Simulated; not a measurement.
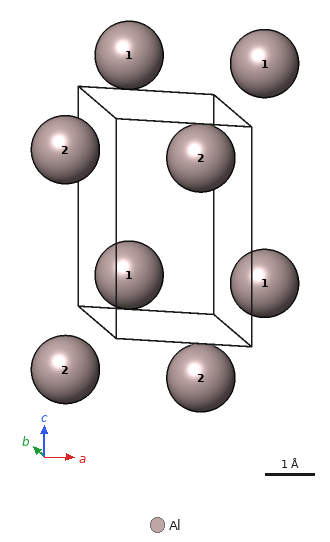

The structure (spheres-only view of the cell of the calculation, seen slightly off an axis; atoms are numbered from 1 in the order of the input).

## Al: single-point calculation

Al (2 atoms in the cell), set up with DFT, r2SCAN, all-electron LAPW.

The structure was built on a prototype by a generator; it need not be a known phase.

Input
```yaml
crystal:
  lattice:
    - [2.8642811953, 0.0, 0.0]
    - [-1.4321405977, 2.4805402787, 0.0]
    - [0.0, 0.0, 4.6401355364]
  atoms:
    - { symbol: Al, position: [0.2733333333, 0.6366666667, 0.205] }
    - { symbol: Al, position: [0.7266666667, 0.3633333333, 0.795] }
kpoints:
  mp_grid: { grid: [12, 12, 7] }
scf:
  occupations: { method: fermi_dirac, width: 0.05 }
  max_iter: 60
hamiltonian:
  xc: r2scan
  pseudopotentials: { kind: all_electron, lapw: { basis_error: 0.001 } }
output:
  forces: true
  stress: true
  eigenvalues: true
  populations: true
magnetization:
  spin_polarized: [1, 2]
```

Hardware: 1 thread of Arm Neoverse V2, 24 GiB of memory available, shared host.

Launched with:
```bash
dft run input.yaml --threads 1 --pin off --max-ram 2048MiB --backend cpu --events-out ev --progress --plain --runs-dir out
```

Output
```
Error: YAML parse error: error: line 23 column 19: expected string scalar
  --> <input>:23:19
   |
21 |   populations: true
22 | magnetization:
23 |   spin_polarized: [1, 2]
   |                   ^ expected string scalar
```

What the run reported

- outcome: refused by the program
- space group (tolerance 0.01 Å): C2/m (12)

Diagnosis

The input was spoiled on purpose: a value of the wrong type (`magnetization.spin_polarized`). The program refused the input: “YAML parse error: error: line 23 column 19: expected string scalar --> <input>:23:19 | 21 | populations: true 22 | magnetization: 23 | spin_polarized: [1, 2] | ^ expected string scalar”

The run behind this (2 atoms in its input) lasted 0.02 s of wall time on one thread of Arm Neoverse V2. The machine was shared, and the program was a development build.
